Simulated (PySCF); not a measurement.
# C4H6Si: core binding energies at several levels of theory

How much do the core binding energies of C4H6Si (`C#C/C=C\[SiH3]`) depend on the level of theory, and what does each level cost?

Computed with PySCF 2.14.0, with density-fitted response routines of our own, on a single molecule in the gas phase. Atoms count from 0, in the outputs and in this text.

## Step 1: The starting structure

11 atoms, charge 0, multiplicity 1; geometry from: PBE0-D3(BJ)/def2-SVP.

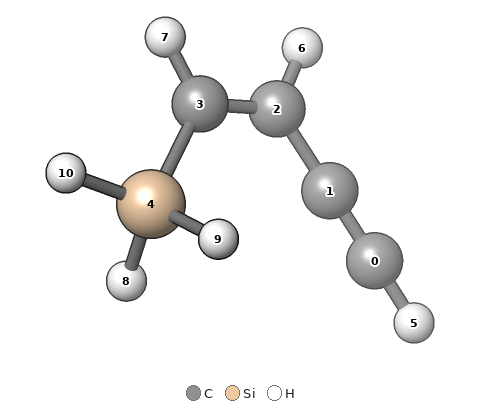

The starting geometry (carbon grey, silicon light orange, hydrogen white), atoms numbered.

## Step 2: Core holes by ΔSCF: SCAN, X2C

What the job is given:

```
{"job": {"kind": "xps"}, "charge": 0, "multiplicity": 1}
C      2.070587    -1.384348     0.343378
C      1.562216    -0.306234     0.109775
C      0.956718     0.952653    -0.162383
C     -0.376701     1.138508    -0.242533
Si    -1.638162    -0.233593    -0.008472
H      2.517468    -2.339379     0.549913
H      1.644805     1.795175    -0.309206
H     -0.724875     2.155517    -0.457276
H     -1.442852    -1.314153    -1.022129
H     -1.524409    -0.832694     1.355825
H     -3.006795     0.342601    -0.172349
```

With the program's defaults for keys left out, this is: delta-SCF UKS SCAN, pcX-2 on the ionised atom, pcseg-1 elsewhere, spin-free X2C.

Launch:

```sh
$ OMP_NUM_THREADS=1 python probes_run.py task.json out
```

One launch serves the whole session: the jobs run in the order shown.

Output:

```text
ground state, core basis on atom 0 (C), 135 functions
  cycle   1  E = -445.87688434  |g| = 4.18e-01
  cycle   2  E = -445.86286531  |g| = 4.60e-01
  cycle   3  E = -445.91993806  |g| = 1.27e-01
  cycle   4  E = -445.92348858  |g| = 6.59e-02
  cycle   5  E = -445.92467535  |g| = 1.52e-02
  cycle   6  E = -445.92471890  |g| = 8.28e-03
  cycle   7  E = -445.92473907  |g| = 6.76e-04
  cycle   8  E = -445.92474075  |g| = 2.22e-04
  E(ground) = -445.96325244 Eh
hole in C 1s of atom 0
  cycle   1  E = -434.66785879  |g| = 1.50e+00
  cycle   2  E = -431.49073129  |g| = 2.39e+00
  cycle   3  E = -434.82402988  |g| = 7.63e-01
  cycle   4  E = -435.05631798  |g| = 6.10e-01
  cycle   5  E = -435.23569717  |g| = 2.08e-01
  cycle   6  E = -435.25462024  |g| = 5.80e-02
  cycle   7  E = -435.25670628  |g| = 2.42e-02
  cycle   8  E = -435.25716004  |g| = 1.45e-02
  cycle   9  E = -435.25735031  |g| = 7.21e-03
  cycle  10  E = -435.25752210  |g| = 4.79e-03
  cycle  11  E = -435.25758833  |g| = 2.04e-03
  cycle  12  E = -435.25760126  |g| = 1.21e-03
  cycle  13  E = -435.25760699  |g| = 7.34e-04
  cycle  14  E = -435.25760939  |g| = 3.97e-04
  E(ion) = -435.29502789 Eh   <S^2> = 0.8530   hole on atom = 1.000   binding energy = 290.297 eV
ground state, core basis on atom 1 (C), 135 functions
  cycle   1  E = -445.92509064  |g| = 6.54e-02
  cycle   2  E = -445.92295516  |g| = 9.42e-02
  cycle   3  E = -445.92471137  |g| = 4.97e-02
  cycle   4  E = -445.92538339  |g| = 8.99e-03
  cycle   5  E = -445.92540492  |g| = 1.29e-03
  cycle   6  E = -445.92540692  |g| = 5.61e-04
  cycle   7  E = -445.92540660  |g| = 1.50e-04
  E(ground) = -445.96428408 Eh
hole in C 1s of atom 1
  cycle   1  E = -434.66343534  |g| = 1.51e+00
  cycle   2  E = -431.94038607  |g| = 2.44e+00
  cycle   3  E = -434.87975338  |g| = 6.41e-01
  cycle   4  E = -434.84561686  |g| = 7.97e-01
  cycle   5  E = -435.20280086  |g| = 2.41e-01
  cycle   6  E = -435.22357482  |g| = 1.52e-01
  cycle   7  E = -435.23585126  |g| = 3.50e-02
  cycle   8  E = -435.23679269  |g| = 1.52e-02
  cycle   9  E = -435.23721661  |g| = 9.95e-03
  cycle  10  E = -435.23772772  |g| = 6.86e-03
  cycle  11  E = -435.23799142  |g| = 4.59e-03
  cycle  12  E = -435.23809182  |g| = 3.03e-03
  cycle  13  E = -435.23814336  |g| = 1.87e-03
  cycle  14  E = -435.23815720  |g| = 9.18e-04
  cycle  15  E = -435.23816057  |g| = 4.82e-04
  E(ion) = -435.27511796 Eh   <S^2> = 0.9263   hole on atom = 1.000   binding energy = 290.867 eV
ground state, core basis on atom 2 (C), 135 functions
  cycle   1  E = -445.92256320  |g| = 5.99e-02
  cycle   2  E = -445.92187045  |g| = 5.55e-02
  cycle   3  E = -445.92176040  |g| = 5.72e-02
  cycle   4  E = -445.92267362  |g| = 1.23e-02
  cycle   5  E = -445.92271312  |g| = 1.92e-03
  cycle   6  E = -445.92271388  |g| = 3.77e-04
  E(ground) = -445.96085640 Eh
hole in C 1s of atom 2
  cycle   1  E = -434.63432123  |g| = 1.51e+00
  cycle   2  E = -433.10470661  |g| = 2.18e+00
  cycle   3  E = -434.91151449  |g| = 7.15e-01
  cycle   4  E = -434.93667204  |g| = 6.42e-01
  cycle   5  E = -435.19496487  |g| = 1.83e-01
  cycle   6  E = -435.21157600  |g| = 9.93e-02
  cycle   7  E = -435.21696673  |g| = 2.05e-02
  cycle   8  E = -435.21739121  |g| = 8.11e-03
  cycle   9  E = -435.21756091  |g| = 6.74e-03
  cycle  10  E = -435.21773493  |g| = 5.68e-03
  cycle  11  E = -435.21792598  |g| = 4.69e-03
  cycle  12  E = -435.21806303  |g| = 2.54e-03
  cycle  13  E = -435.21808459  |g| = 1.14e-03
  cycle  14  E = -435.21809095  |g| = 6.22e-04
  cycle  15  E = -435.21809260  |g| = 3.52e-04
  E(ion) = -435.25507051 Eh   <S^2> = 0.8749   hole on atom = 1.000   binding energy = 291.319 eV
ground state, core basis on atom 3 (C), 135 functions
  cycle   1  E = -445.92244608  |g| = 6.05e-02
  cycle   2  E = -445.92182182  |g| = 5.43e-02
  cycle   3  E = -445.92202234  |g| = 4.52e-02
  cycle   4  E = -445.92260660  |g| = 6.18e-03
  cycle   5  E = -445.92261942  |g| = 2.38e-03
  cycle   6  E = -445.92262134  |g| = 7.35e-04
  cycle   7  E = -445.92262032  |g| = 1.87e-04
  E(ground) = -445.96039512 Eh
hole in C 1s of atom 3
  cycle   1  E = -434.66395480  |g| = 1.51e+00
  cycle   2  E = -433.14130452  |g| = 2.17e+00
  cycle   3  E = -434.96596978  |g| = 7.03e-01
  cycle   4  E = -435.03629126  |g| = 5.93e-01
  cycle   5  E = -435.23817768  |g| = 2.17e-01
  cycle   6  E = -435.26211382  |g| = 4.76e-02
  cycle   7  E = -435.26378219  |g| = 1.11e-02
  cycle   8  E = -435.26395158  |g| = 6.30e-03
  cycle   9  E = -435.26402598  |g| = 5.01e-03
  cycle  10  E = -435.26408897  |g| = 3.80e-03
  cycle  11  E = -435.26413358  |g| = 1.79e-03
  cycle  12  E = -435.26414168  |g| = 8.24e-04
  cycle  13  E = -435.26414413  |g| = 4.06e-04
  E(ion) = -435.30119650 Eh   <S^2> = 0.8287   hole on atom = 1.000   binding energy = 290.052 eV
ground state, core basis on atom 4 (Si), 146 functions
  cycle   1  E = -446.01430862  |g| = 2.87e-01
  cycle   2  E = -446.01394028  |g| = 5.33e-02
  cycle   3  E = -446.01153314  |g| = 9.91e-02
  cycle   4  E = -446.01444327  |g| = 1.97e-02
  cycle   5  E = -446.01452158  |g| = 9.35e-03
  cycle   6  E = -446.01454514  |g| = 8.76e-04
  cycle   7  E = -446.01454544  |g| = 1.94e-04
  E(ground) = -446.01068931 Eh
hole in Si 1s of atom 4
  cycle   1  E = -377.09320876  |g| = 4.35e+00
  cycle   2  E = -376.79027350  |g| = 2.27e+00
  cycle   3  E = -377.32489920  |g| = 1.06e+00
  cycle   4  E = -377.85837045  |g| = 6.72e-01
  cycle   5  E = -378.08181611  |g| = 3.39e-01
  cycle   6  E = -378.13260391  |g| = 1.85e-01
  cycle   7  E = -378.14934888  |g| = 6.29e-02
  cycle   8  E = -378.15136702  |g| = 1.41e-02
  cycle   9  E = -378.15146455  |g| = 3.66e-03
  cycle  10  E = -378.15147121  |g| = 1.40e-03
  cycle  11  E = -378.15147332  |g| = 4.49e-04
  E(ion) = -378.15536922 Eh   <S^2> = 0.7524   hole on atom = 1.000   binding energy = 1846.437 eV
hole in Si 2p of atom 4
  cycle   1  E = -441.75148116  |g| = 1.23e+00
  cycle   2  E = -441.41423084  |g| = 1.20e+00
  cycle   3  E = -441.89590443  |g| = 4.99e-01
  cycle   4  E = -442.02729113  |g| = 2.86e-01
  cycle   5  E = -442.06758454  |g| = 1.15e-01
  cycle   6  E = -442.07253874  |g| = 7.46e-02
  cycle   7  E = -442.07546893  |g| = 1.62e-02
  cycle   8  E = -442.07560769  |g| = 4.21e-03
  cycle   9  E = -442.07561525  |g| = 1.50e-03
  cycle  10  E = -442.07561776  |g| = 5.13e-04
  cycle  11  E = -442.07561725  |g| = 1.88e-04
  E(ion) = -442.08314102 Eh   <S^2> = 0.7523   hole on atom = 1.002   binding energy = 106.874 eV
  2p3/2 = 106.660 eV   2p1/2 = 107.284 eV
```

It took 35 s on 1 thread of Arm Neoverse V1, shared host; peak memory 0.52 GiB.

The holes in one table. −ε is the ground-state orbital energy:

```
       hole  stands for               environment  ΔSCF (eV; 2p as the shell's mean)  −ε (eV)   ⟨S²⟩
  C1s on C0          C0    terminal alkyne carbon                  290.30 (doubtful)    273.9  0.853
  C1s on C1          C1             alkyne carbon                  290.87 (doubtful)    274.1  0.926
  C1s on C2          C2                 alkene CH                  291.32 (doubtful)    274.8  0.875
  C1s on C3          C3                 alkene CH                             290.05    274.0  0.829
Si1s on Si4         Si4  silicon bonded to C, 3 H                            1846.44   1793.2  0.752
Si2p on Si4         Si4  silicon bonded to C, 3 H                             106.87     96.1  0.752
```

Doubtful: the ion did not converge, its hole moved, or its ⟨S²⟩ is well above 0.75.

With the spin-orbit splitting: Si4 2p3/2 106.66, 2p1/2 107.28 eV. The table gives each 2p level as the mean over the whole 2p shell (two parts 2p3/2, one part 2p1/2), which differs a little from the single hole in the log.

## Step 3: X-ray photoelectron lines: B3LYP, X2C

The job, as its differences from that of step 2:

```diff
@@ -1,2 +1,2 @@
-{"job": {"kind": "xps"}, "charge": 0, "multiplicity": 1}
+{"job": {"kind": "xps", "xc": "B3LYP"}, "charge": 0, "multiplicity": 1}
 C      2.070587    -1.384348     0.343378
```

With the program's defaults for keys left out, this is: delta-SCF UKS B3LYP, pcX-2 on the ionised atom, pcseg-1 elsewhere, spin-free X2C.

Output:

```text
ground state, core basis on atom 0 (C), 135 functions
  cycle   1  E = -446.01535158  |g| = 3.50e-01
  cycle   2  E = -446.01589947  |g| = 3.41e-01
  cycle   3  E = -446.04643961  |g| = 6.56e-02
  cycle   4  E = -446.04702671  |g| = 4.45e-02
  cycle   5  E = -446.04754668  |g| = 8.44e-03
  cycle   6  E = -446.04755694  |g| = 5.30e-03
  cycle   7  E = -446.04756477  |g| = 5.05e-04
  cycle   8  E = -446.04756551  |g| = 1.51e-04
  E(ground) = -446.04749144 Eh
hole in C 1s of atom 0
  cycle   1  E = -434.79369917  |g| = 1.51e+00
  cycle   2  E = -433.64132184  |g| = 2.02e+00
  cycle   3  E = -435.20448130  |g| = 5.53e-01
  cycle   4  E = -435.31399605  |g| = 3.15e-01
  cycle   5  E = -435.36976227  |g| = 6.95e-02
  cycle   6  E = -435.37171680  |g| = 3.44e-02
  cycle   7  E = -435.37235363  |g| = 1.01e-02
  cycle   8  E = -435.37242721  |g| = 5.92e-03
  cycle   9  E = -435.37246221  |g| = 2.31e-03
  cycle  10  E = -435.37248613  |g| = 9.47e-04
  cycle  11  E = -435.37248740  |g| = 2.12e-04
  E(ion) = -435.37241441 Eh   <S^2> = 0.7839   hole on atom = 1.000   binding energy = 290.484 eV
ground state, core basis on atom 1 (C), 135 functions
  cycle   1  E = -446.04818759  |g| = 4.60e-02
  cycle   2  E = -446.04774280  |g| = 4.74e-02
  cycle   3  E = -446.04802955  |g| = 3.27e-02
  cycle   4  E = -446.04829655  |g| = 5.08e-03
  cycle   5  E = -446.04830327  |g| = 1.05e-03
  cycle   6  E = -446.04830427  |g| = 1.33e-04
  E(ground) = -446.04826664 Eh
hole in C 1s of atom 1
  cycle   1  E = -434.79060868  |g| = 1.52e+00
  cycle   2  E = -433.84443376  |g| = 1.99e+00
  cycle   3  E = -435.15458431  |g| = 6.64e-01
  cycle   4  E = -435.29485064  |g| = 3.24e-01
  cycle   5  E = -435.34682301  |g| = 9.33e-02
  cycle   6  E = -435.35173239  |g| = 3.44e-02
  cycle   7  E = -435.35238500  |g| = 1.14e-02
  cycle   8  E = -435.35250019  |g| = 4.44e-03
  cycle   9  E = -435.35256195  |g| = 2.58e-03
  cycle  10  E = -435.35260254  |g| = 6.87e-04
  cycle  11  E = -435.35260458  |g| = 3.23e-04
  E(ion) = -435.35255846 Eh   <S^2> = 0.7875   hole on atom = 1.000   binding energy = 291.045 eV
ground state, core basis on atom 2 (C), 135 functions
  cycle   1  E = -446.04532764  |g| = 4.39e-02
  cycle   2  E = -446.04524746  |g| = 2.48e-02
  cycle   3  E = -446.04528112  |g| = 2.15e-02
  cycle   4  E = -446.04539265  |g| = 5.68e-03
  cycle   5  E = -446.04540092  |g| = 5.18e-04
  cycle   6  E = -446.04539993  |g| = 2.34e-04
  E(ground) = -446.04529887 Eh
hole in C 1s of atom 2
  cycle   1  E = -434.76315374  |g| = 1.52e+00
  cycle   2  E = -433.75461951  |g| = 1.99e+00
  cycle   3  E = -435.17615831  |g| = 5.50e-01
  cycle   4  E = -435.21023422  |g| = 4.75e-01
  cycle   5  E = -435.33279772  |g| = 8.17e-02
  cycle   6  E = -435.33547750  |g| = 3.38e-02
  cycle   7  E = -435.33611621  |g| = 7.67e-03
  cycle   8  E = -435.33617493  |g| = 3.13e-03
  cycle   9  E = -435.33619795  |g| = 1.77e-03
  cycle  10  E = -435.33621602  |g| = 9.36e-04
  cycle  11  E = -435.33622007  |g| = 3.26e-04
  E(ion) = -435.33611693 Eh   <S^2> = 0.7770   hole on atom = 1.000   binding energy = 291.412 eV
ground state, core basis on atom 3 (C), 135 functions
  cycle   1  E = -446.04521525  |g| = 4.45e-02
  cycle   2  E = -446.04491503  |g| = 3.85e-02
  cycle   3  E = -446.04512728  |g| = 2.63e-02
  cycle   4  E = -446.04531778  |g| = 1.24e-03
  cycle   5  E = -446.04531808  |g| = 6.49e-04
  cycle   6  E = -446.04531768  |g| = 1.03e-04
  E(ground) = -446.04502148 Eh
hole in C 1s of atom 3
  cycle   1  E = -434.79170990  |g| = 1.52e+00
  cycle   2  E = -433.58640959  |g| = 2.08e+00
  cycle   3  E = -435.20750039  |g| = 5.50e-01
  cycle   4  E = -435.24228237  |g| = 4.82e-01
  cycle   5  E = -435.37194348  |g| = 1.44e-01
  cycle   6  E = -435.38205297  |g| = 2.66e-02
  cycle   7  E = -435.38251000  |g| = 5.53e-03
  cycle   8  E = -435.38254206  |g| = 2.93e-03
  cycle   9  E = -435.38255451  |g| = 1.82e-03
  cycle  10  E = -435.38256406  |g| = 6.53e-04
  cycle  11  E = -435.38256751  |g| = 2.24e-04
  E(ion) = -435.38232235 Eh   <S^2> = 0.7773   hole on atom = 1.000   binding energy = 290.147 eV
ground state, core basis on atom 4 (Si), 146 functions
  cycle   1  E = -446.11004677  |g| = 1.64e-01
  cycle   2  E = -446.11014079  |g| = 3.63e-02
  cycle   3  E = -446.11017081  |g| = 2.26e-02
  cycle   4  E = -446.11023617  |g| = 1.03e-02
  cycle   5  E = -446.11026544  |g| = 1.36e-03
  cycle   6  E = -446.11026716  |g| = 3.03e-04
  E(ground) = -446.11019933 Eh
hole in Si 1s of atom 4
  cycle   1  E = -377.22555800  |g| = 4.39e+00
  cycle   2  E = -377.46932087  |g| = 2.03e+00
  cycle   3  E = -378.00882607  |g| = 6.98e-01
  cycle   4  E = -378.19048318  |g| = 4.32e-01
  cycle   5  E = -378.28761421  |g| = 1.68e-01
  cycle   6  E = -378.30119152  |g| = 6.57e-02
  cycle   7  E = -378.30325789  |g| = 2.15e-02
  cycle   8  E = -378.30347623  |g| = 5.45e-03
  cycle   9  E = -378.30349206  |g| = 7.42e-04
  cycle  10  E = -378.30349244  |g| = 3.23e-04
  E(ion) = -378.30338678 Eh   <S^2> = 0.7518   hole on atom = 1.000   binding energy = 1845.117 eV
hole in Si 2p of atom 4
  cycle   1  E = -441.85383548  |g| = 1.22e+00
  cycle   2  E = -441.80328495  |g| = 1.01e+00
  cycle   3  E = -442.12761541  |g| = 2.93e-01
  cycle   4  E = -442.16669186  |g| = 1.68e-01
  cycle   5  E = -442.18050771  |g| = 5.91e-02
  cycle   6  E = -442.18207015  |g| = 2.98e-02
  cycle   7  E = -442.18251614  |g| = 5.82e-03
  cycle   8  E = -442.18253466  |g| = 1.11e-03
  cycle   9  E = -442.18253533  |g| = 5.01e-04
  cycle  10  E = -442.18253609  |g| = 1.59e-04
  E(ion) = -442.18243154 Eh   <S^2> = 0.7524   hole on atom = 1.002   binding energy = 106.880 eV
  2p3/2 = 106.669 eV   2p1/2 = 107.287 eV
```

Run time: 37 s. Hardware: 1 thread of Arm Neoverse V1, shared host; peak memory 0.6 GiB.

The holes in one table. −ε is the ground-state orbital energy:

```csv
hole,stands for,environment,ΔSCF (eV; 2p as the shell's mean),−ε (eV),⟨S²⟩
C1s on C0,C0,terminal alkyne carbon,290.48,277.3,0.784
C1s on C1,C1,alkyne carbon,291.05,277.4,0.788
C1s on C2,C2,alkene CH,291.41,278.1,0.777
C1s on C3,C3,alkene CH,290.15,277.3,0.777
Si1s on Si4,Si4,"silicon bonded to C, 3 H",1845.12,1802.8,0.752
Si2p on Si4,Si4,"silicon bonded to C, 3 H",106.87,98.7,0.752
```

With the spin-orbit splitting: Si4 2p3/2 106.67, 2p1/2 107.29 eV. The table gives each 2p level as the mean over the whole 2p shell (two parts 2p3/2, one part 2p1/2), which differs a little from the single hole in the log.

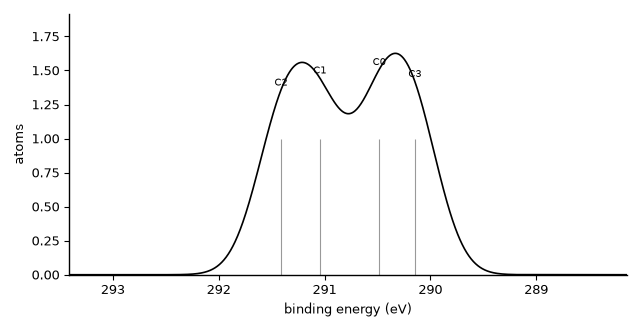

The C1s photoelectron lines, weighted by the number of atoms. Lines are broadened to a width of 0.60 eV (Gaussian).

(Continued in part 2 of 4.)
